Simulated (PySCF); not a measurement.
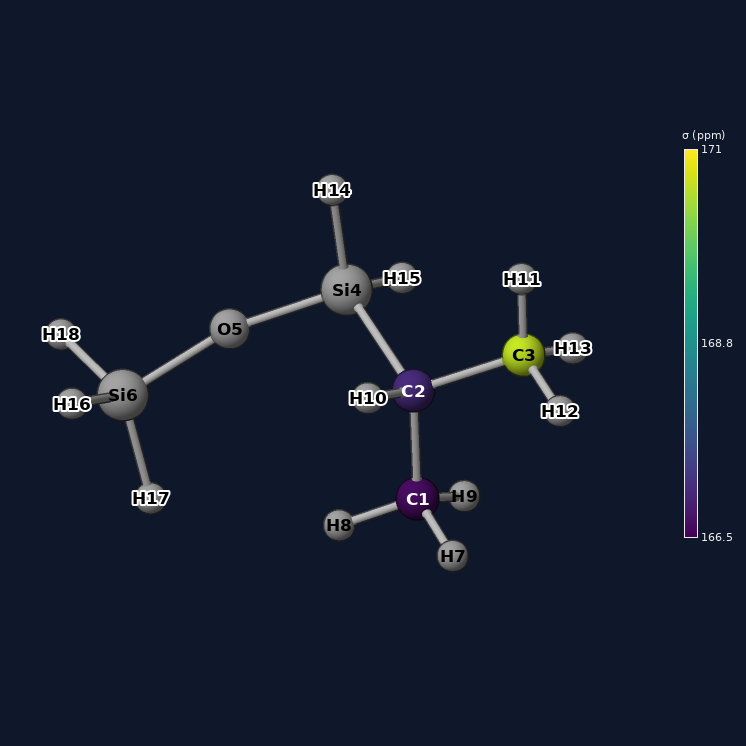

Atoms are coloured by their isotropic NMR shieldings (C only, the others grey). The computed structure is the end point of a GFN2-xTB optimisation. No frequency run is at hand to confirm it as a minimum. Method: GIAO PBE0/pcSseg-1 NMR shielding, non-relativistic, gas phase (PySCF 2.14.0).

Give the isotropic NMR shieldings of the C atoms atom by atom.

```tsv
atom	σ (ppm)
C1	166.7
C2	167.1
C3	170.6
```

The geometry is semi-empirical. Around Si such bond lengths and angles can be off by a tenth of an ångström or more and by several degrees, and values that hang on the shape move with them.

The PBE0/pcSseg-1 NMR shielding run behind this (18 atoms in its input) took 44 s of wall time on one thread of Arm Neoverse N1, with a peak memory of 0.81 GiB. The host was shared, so the time is rough.
